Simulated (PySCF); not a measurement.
## NMR shielding calculation, with input and output: C6H10OSi

- system: C6H10OSi
- method: GIAO PBE0/pcSseg-1 NMR shielding, non-relativistic, gas phase (PySCF 2.14.0)

The geometry comes from this level: B3LYP-D3(BJ)/def2-SVP. Figures and captions count atoms from 1; the log counts them from 0 in places.

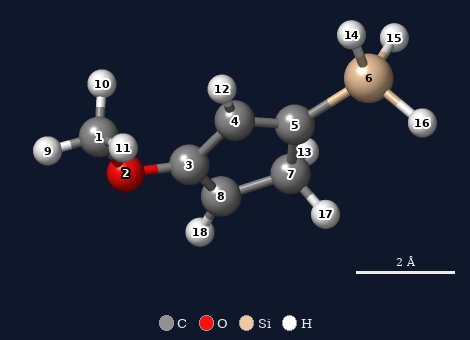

Fig. 1: The input geometry (ball-and-stick view, seen at a tilt; atoms are numbered from 1 in the order of the input).

### Input file
```
{"job": {"kind": "nmr", "xc": "PBE0", "basis": "pcSseg-1", "pop": false}, "charge": 0, "multiplicity": 1}
C      2.936500     0.887839     0.123603
O      2.417124    -0.253929    -0.520671
C      1.080196    -0.449723    -0.496710
C      0.086157     0.425063     0.146091
C     -1.162492    -0.084806    -0.031941
Si    -2.749739     0.660203     0.594553
C     -1.025652    -1.364638    -0.830855
C      0.446451    -1.503306    -1.074354
H      4.026010     0.859184    -0.011761
H      2.714385     0.888301     1.206029
H      2.549524     1.823647    -0.318483
H      0.321247     1.344192     0.684258
H     -1.445573    -2.225172    -0.275112
H     -2.437129     1.912675     1.341631
H     -3.471530    -0.280532     1.504165
H     -3.680781     0.984959    -0.528549
H     -1.606879    -1.308375    -1.771452
H      0.924820    -2.313406    -1.622077
```

The first line tells a small driver script what to run in PySCF; the rest is the geometry in Å.

Run as:
```bash
OMP_NUM_THREADS=1 python <driver script> task.json out
```

### Log
```
coarse grid: 15432 points
cycle   1  E = -598.6638447178  dE =  1.010e+00  |g| = 5.384e-01  |ddm| = 3.881e+00
cycle   2  E = -598.6328689173  dE =  3.098e-02  |g| = 6.829e-01  |ddm| = 1.121e+00
cycle   3  E = -598.7238750607  dE = -9.101e-02  |g| = 8.050e-02  |ddm| = 6.544e-01
cycle   4  E = -598.7247742842  dE = -8.992e-04  |g| = 3.970e-02  |ddm| = 8.734e-02
cycle   5  E = -598.7251479085  dE = -3.736e-04  |g| = 9.146e-03  |ddm| = 4.421e-02
cycle   6  E = -598.7251629826  dE = -1.507e-05  |g| = 5.069e-03  |ddm| = 1.204e-02
cycle   7  E = -598.7251694561  dE = -6.474e-06  |g| = 5.449e-04  |ddm| = 4.816e-03
final grid: 144104 points
cycle   8  E = -598.7840050644  dE = -3.271e-05  |g| = 1.145e-02  |ddm| = 4.137e-02
cycle   9  E = -598.7839732788  dE =  3.179e-05  |g| = 1.738e-02  |ddm| = 2.084e-02
cycle  10  E = -598.7840311145  dE = -5.784e-05  |g| = 1.566e-03  |ddm| = 1.354e-02
cycle  11  E = -598.7840316675  dE = -5.530e-07  |g| = 3.433e-04  |ddm| = 1.747e-03
cycle  12  E = -598.7840316895  dE = -2.199e-08  |g| = 1.802e-04  |ddm| = 4.962e-04
cycle  13  E = -598.7840316978  dE = -8.298e-09  |g| = 2.854e-05  |ddm| = 1.789e-04
cycle  14  E = -598.7840316980  dE = -1.689e-10  |g| = 6.709e-06  |ddm| = 3.173e-05
```

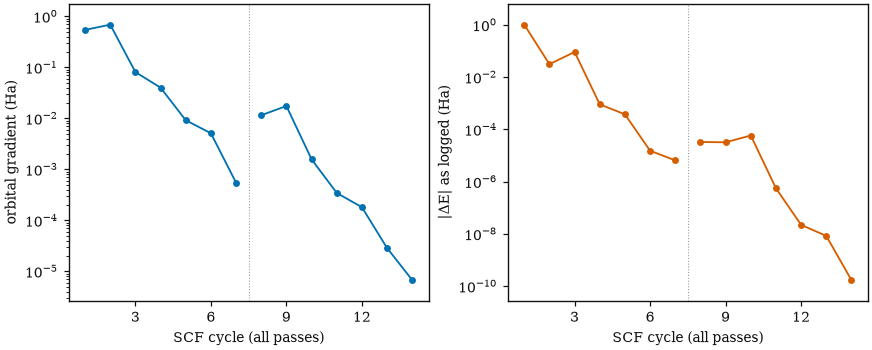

Fig. 2: Convergence of the self-consistent field: orbital gradient and size of the energy change against the SCF cycle. The dotted line marks the change from a coarse to the final integration grid. The first 7 cycles use a coarse grid, the final grid takes over at cycle 8, and the field converges after 14 cycles in all.

```
converged SCF energy = -598.7840316980

GIAO shielding tensors (ppm)
atom      isotropic    diamagn.    paramagn.     s11        s22        s33       span
  0 C      127.386     245.192    -117.807    101.821    102.503    177.833     76.013
  1 O      245.490     393.754    -148.264    137.709    296.031    302.730    165.021
  2 C       15.564     257.040    -241.476    -67.987     39.688     74.991    142.978
  3 C       37.735     257.696    -219.961    -75.019     49.249    138.975    213.994
  4 C       39.606     260.577    -220.971    -61.282     10.485    169.615    230.897
  5 Si     428.264     880.307    -452.043    392.632    421.071    471.089     78.456
  6 C      138.294     250.120    -111.826    121.969    139.278    153.637     31.668
  7 C       67.289     255.485    -188.196    -10.864     64.773    147.958    158.822
  8 H       27.415      26.818       0.597     23.347     25.760     33.138      9.791
  9 H       27.666      29.760      -2.093     24.445     25.559     32.995      8.550
 10 H       27.666      29.546      -1.880     24.442     25.563     32.994      8.552
 11 H       24.197      34.853     -10.656     21.505     21.954     29.131      7.626
 12 H       28.142      29.434      -1.292     23.303     27.089     34.032     10.729
 13 H       26.978      28.628      -1.650     23.435     26.179     31.320      7.884
 14 H       26.914      28.057      -1.143     23.662     25.179     31.902      8.240
 15 H       26.910      27.986      -1.075     23.671     25.152     31.908      8.237
 16 H       28.141      29.253      -1.113     23.304     27.091     34.028     10.724
 17 H       25.378      31.371      -5.993     23.081     25.832     27.222      4.142
```

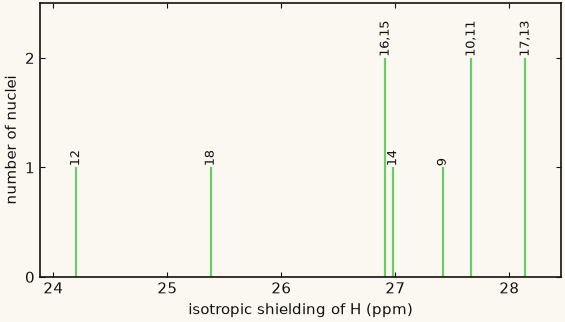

Fig. 3: Isotropic shieldings of the hydrogen nuclei in this fixed geometry, labelled by atom number; shielding grows to the right, so chemical shift grows to the left. The least shielded is H12 (24.2 ppm), the most shielded H13 (28.1 ppm).

### Summary

```csv
quantity,value
outcome,converged
total energy,−598.784032 hartree
HOMO,−5.99 eV
LUMO,−0.94 eV
dipole moment,1.11 D
"isotropic shielding, C",15.6 to 138.3 ppm
"isotropic shielding, O",245.5 ppm
"isotropic shielding, Si",428.3 ppm
"isotropic shielding, H",24.2 to 28.1 ppm
hardware,"1 CPU thread, shared host"
wall time,29 s
peak memory,0.88 GiB
```

Hardware used: one thread of Arm Neoverse V1. The machine was shared with other jobs.
